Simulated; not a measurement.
**Frequency calculation of BHS**

BHS (hydrogen boron sulfide), SMILES B=S, computed with CCSD(T)/def2-TZVP, RHF.

The geometry was optimised with CCSD(T)/def2-TZVP.

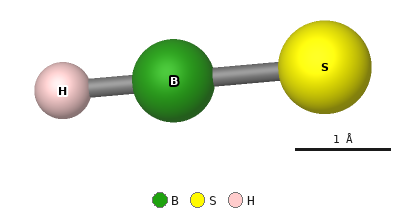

The input geometry (ball-and-stick view, seen at an oblique angle).

Input
```yaml
crystal:
  periodic: [false, false, false]
  atoms:
    - {symbol: B, position_ang: [-0.039543, -0.014672, 0.137988]}
    - {symbol: S, position_ang: [0.401187, 0.148293, -1.400396]}
    - {symbol: H, position_ang: [-0.361643, -0.133622, 1.262398]}
basis:
  gaussian:
    orbitals: def2-TZVP
accuracy: high
scf:
  omitted_lower_state_checks: [cluster_reference]
correlation:
  method: ccsd_t
phonons:
  temperatures: {t_min: 298.15, t_max: 298.15, t_step: 1}
```

Hardware: 1 thread of Arm Neoverse V1, 24 GiB of memory available, shared host.

Launched with:
```bash
dft run job.yaml --threads 1 --pin off --max-ram 3480MiB --events-out events.jsonl --progress --plain --runs-dir runs
```

What the program printed
```
Functional definition: HF
  name "HF"
  exchange = exact_x
  correlation = 0
these checks for a lower state are left out or cut short: cluster_reference
1130 factors; integrals over basis functions are off by at most 2.4e-9 eV
mean field evaluation 1: about -11504.8720 eV, gradient 1.5e1 eV
mean field evaluation 2: about -11504.8733 eV, gradient 1.5e1 eV
mean field evaluation 4: about -11505.7673 eV, gradient 2.0e0 eV
mean field evaluation 8: about -11505.7848 eV, gradient 6.6e-5 eV
mean field -11505.78477451 eV, -422.8297915622 hartree, gradient 3.0e-8 eV, S^2 0.000000; 0 other end points of the search recorded, 0 dependent functions left out
6 core orbitals not correlated: weight in the atoms' cores, before any rotation towards them, 1.000 or more for the frozen orbitals, at most 0.000 for the correlated occupied ones
reference -11505.78477451 eV, -422.8297915622 hartree; 5, 5 occupied and 63, 63 virtual orbitals, 1130 factors
second order -7.00814754 eV of doubles, -0.00000000 eV of singles
cycle   1  -7.31333862 eV  change   -3.1e-1 eV  update   8.3e-2
cycle   2  -7.54108222 eV  change   -2.3e-1 eV  update   2.6e-2
cycle   3  -7.61237708 eV  change   -7.1e-2 eV  update   1.6e-2
cycle   4  -7.60576186 eV  change    6.6e-3 eV  update   4.2e-3
cycle   5  -7.60551153 eV  change    2.5e-4 eV  update   1.4e-3
cycle   6  -7.60541040 eV  change    1.0e-4 eV  update   3.2e-4
cycle   7  -7.60544405 eV  change   -3.4e-5 eV  update   7.4e-5
cycle   8  -7.60546503 eV  change   -2.1e-5 eV  update   2.5e-5
cycle   9  -7.60545779 eV  change    7.2e-6 eV  update   6.1e-6
cycle  10  -7.60545640 eV  change    1.4e-6 eV  update   1.7e-6
cycle  11  -7.60545691 eV  change   -5.1e-7 eV  update   4.2e-7
cycle  12  -7.60545689 eV  change    1.7e-8 eV  update   1.4e-7
cycle  13  -7.60545704 eV  change   -1.5e-7 eV  update   4.7e-8
cycle  14  -7.60545707 eV  change   -3.0e-8 eV  update   3.1e-8
cycle  15  -7.60545624 eV  change    8.3e-7 eV  update   1.7e-7
cycle  16  -7.60545628 eV  change   -4.2e-8 eV  update   5.0e-8
cycle  17  -7.60545625 eV  change    3.0e-8 eV  update   1.7e-8
cycle  18  -7.60545624 eV  change    6.7e-9 eV  update   6.8e-9
cycle  19  -7.60545624 eV  change    3.2e-9 eV  update   2.9e-9
cycle  20  -7.60545624 eV  change   9.5e-10 eV  update  9.6e-10
perturbative correction -0.43324164 eV, -0.0159213366 hartree
the calculation of the forces begins
mean field evaluation 16: about -11505.7848 eV, gradient 3.0e-8 eV
these checks for a lower state are left out or cut short: starts, cluster_reference, orbital_swaps, neighbouring_geometries, increment
1130 factors; integrals over basis functions are off by at most 2.4e-9 eV
mean field -11505.78475671 eV, -422.8297909082 hartree, gradient 1.1e-8 eV, S^2 0.000000; 0 other end points of the search recorded, 0 dependent functions left out
[... from here on the field's lines of each further geometry are left out, up to the last ...]
6 core orbitals not correlated: weight in the atoms' cores, before any rotation towards them, 1.000 or more for the frozen orbitals, at most 0.000 for the correlated occupied ones
reference -11505.78405525 eV, -422.8297651299 hartree; 5, 5 occupied and 63, 63 virtual orbitals, 1130 factors
second order -7.00860615 eV of doubles, -0.00000000 eV of singles
cycle   1  -7.31372557 eV  change   -3.1e-1 eV  update   8.3e-2
cycle   2  -7.54155819 eV  change   -2.3e-1 eV  update   2.6e-2
cycle   3  -7.61290125 eV  change   -7.1e-2 eV  update   1.6e-2
cycle   4  -7.60629704 eV  change    6.6e-3 eV  update   4.2e-3
cycle   5  -7.60604841 eV  change    2.5e-4 eV  update   1.4e-3
cycle   6  -7.60594700 eV  change    1.0e-4 eV  update   3.3e-4
cycle   7  -7.60598030 eV  change   -3.3e-5 eV  update   7.4e-5
cycle   8  -7.60600135 eV  change   -2.1e-5 eV  update   2.5e-5
cycle   9  -7.60599388 eV  change    7.5e-6 eV  update   6.1e-6
cycle  10  -7.60599251 eV  change    1.4e-6 eV  update   1.7e-6
cycle  11  -7.60599324 eV  change   -7.2e-7 eV  update   4.3e-7
cycle  12  -7.60599314 eV  change    9.7e-8 eV  update   1.4e-7
cycle  13  -7.60599323 eV  change   -8.7e-8 eV  update   5.8e-8
cycle  14  -7.60599325 eV  change   -1.8e-8 eV  update   3.0e-8
cycle  15  -7.60599261 eV  change    6.3e-7 eV  update   1.2e-7
cycle  16  -7.60599266 eV  change   -4.3e-8 eV  update   3.0e-8
cycle  17  -7.60599264 eV  change    2.1e-8 eV  update   8.6e-9
cycle  18  -7.60599264 eV  change  -8.1e-10 eV  update   2.5e-9
cycle  19  -7.60599264 eV  change   1.4e-10 eV  update  7.0e-10
perturbative correction -0.43334084 eV, -0.0159249821 hartree
the calculation of the forces begins
these checks for a lower state are left out or cut short: starts, cluster_reference, orbital_swaps, neighbouring_geometries, increment
1130 factors; integrals over basis functions are off by at most 2.3e-9 eV
mean field -11505.78532157 eV, -422.8298116661 hartree, gradient 1.8e-8 eV, S^2 0.000000; 0 other end points of the search recorded, 0 dependent functions left out
6 core orbitals not correlated: weight in the atoms' cores, before any rotation towards them, 1.000 or more for the frozen orbitals, at most 0.000 for the correlated occupied ones
reference -11505.78532157 eV, -422.8298116661 hartree; 5, 5 occupied and 63, 63 virtual orbitals, 1130 factors
second order -7.00769181 eV of doubles, -0.00000000 eV of singles
cycle   1  -7.31295446 eV  change   -3.1e-1 eV  update   8.3e-2
cycle   2  -7.54060981 eV  change   -2.3e-1 eV  update   2.6e-2
cycle   3  -7.61185651 eV  change   -7.1e-2 eV  update   1.6e-2
cycle   4  -7.60523230 eV  change    6.6e-3 eV  update   4.2e-3
cycle   5  -7.60497936 eV  change    2.5e-4 eV  update   1.4e-3
cycle   6  -7.60487777 eV  change    1.0e-4 eV  update   3.2e-4
cycle   7  -7.60491164 eV  change   -3.4e-5 eV  update   7.4e-5
cycle   8  -7.60493284 eV  change   -2.1e-5 eV  update   2.4e-5
cycle   9  -7.60492524 eV  change    7.6e-6 eV  update   6.1e-6
cycle  10  -7.60492401 eV  change    1.2e-6 eV  update   1.7e-6
cycle  11  -7.60492457 eV  change   -5.6e-7 eV  update   4.2e-7
cycle  12  -7.60492448 eV  change    8.6e-8 eV  update   1.3e-7
cycle  13  -7.60492457 eV  change   -8.6e-8 eV  update   4.4e-8
cycle  14  -7.60492460 eV  change   -3.2e-8 eV  update   2.7e-8
cycle  15  -7.60492414 eV  change    4.6e-7 eV  update   1.3e-7
cycle  16  -7.60492415 eV  change   -5.8e-9 eV  update   4.0e-8
cycle  17  -7.60492412 eV  change    2.3e-8 eV  update   1.6e-8
cycle  18  -7.60492412 eV  change    1.4e-9 eV  update   7.2e-9
cycle  19  -7.60492412 eV  change   4.0e-11 eV  update   3.2e-9
cycle  20  -7.60492412 eV  change  -7.0e-10 eV  update   1.0e-9
perturbative correction -0.43314307 eV, -0.0159177141 hartree
the calculation of the forces begins
Total energy: -11513.82347239 eV, -423.1252082604 hartree
Atom 0 at    -0.039543    -0.014672     0.137988 Å, force     0.000024     0.000392     0.000192 eV/Å
Atom 1 at     0.401187     0.148293    -1.400396 Å, force    -0.000028    -0.000172    -0.000018 eV/Å
Atom 2 at    -0.361643    -0.133622     1.262398 Å, force     0.000004    -0.000220    -0.000173 eV/Å
Dipole moment:    -0.074453    -0.027527     0.259882 e Å
Vibrations: 717.69 717.69 1189.38 2834.15 cm⁻¹, zero-point energy 0.338410 eV
Checks for a lower state left out: cluster_reference
```

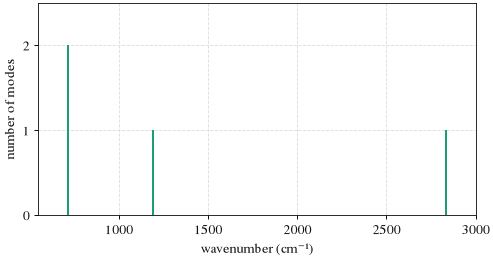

Harmonic vibrational wavenumbers from the force constants; neighbouring modes closer than 10 cm⁻¹ are counted in one stick. 4 modes from 718 to 2834 cm⁻¹, none imaginary.

Summary

```tsv
quantity	value
outcome	converged
total energy	−423.125208 hartree
SCF energy	−422.829792 hartree
MP2 energy	−423.087336 hartree
CCSD energy	−423.109287 hartree
correlation energy	−0.295417 hartree
(T) correction	−0.015921 hartree
basis functions	74
largest force	0.000 eV/Å
T1 diagnostic	0.020
SCF solution under orbital rotations	stable
zero-point energy	0.012436 hartree
wavenumbers, lowest and highest	718 and 2834 cm⁻¹
wall time	3.7 min
peak memory	0.37 GiB
```
